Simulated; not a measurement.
# Neighbours in LuP, shell by shell

LuP, cubic, space group F4̄3m (No. 216), a = 6.027 Å. This is the relaxed structure, by LDA.

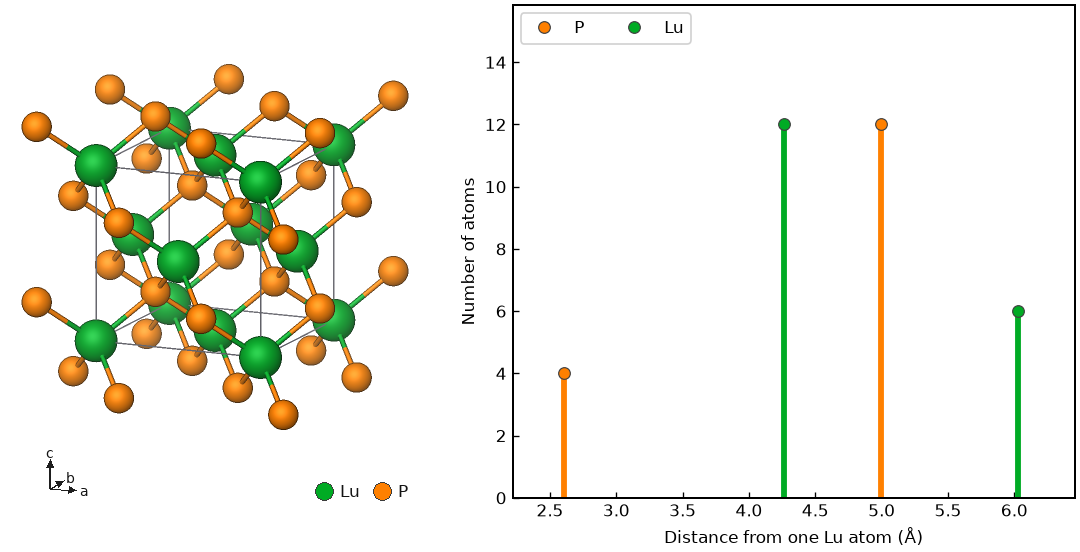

Counting outward from one Lu, the atoms come in shells: 4 P at 2.61 Å, 12 Lu at 4.26 Å, 12 P at 5.00 Å and 6 Lu at 6.03 Å. These are the distances at which a pair distribution function of the crystal peaks. The nearest other Lu atoms lie 4.26 Å away, 1.63 times as far as the first shell.

| distance (Å) | element | atoms |
| --- | --- | --- |
| 2.610 | P | 4 |
| 4.261 | Lu | 12 |
| 4.997 | P | 12 |
| 6.027 | Lu | 6 |

The structure was constructed for the calculation and doesn't come from an experiment.

Run time: 3.4 s on 4 threads of Arm Neoverse V2, shared host (cell relaxation, LDA, LuP, 2 atoms, k-mesh 8×8×8, cutoff 420 eV).
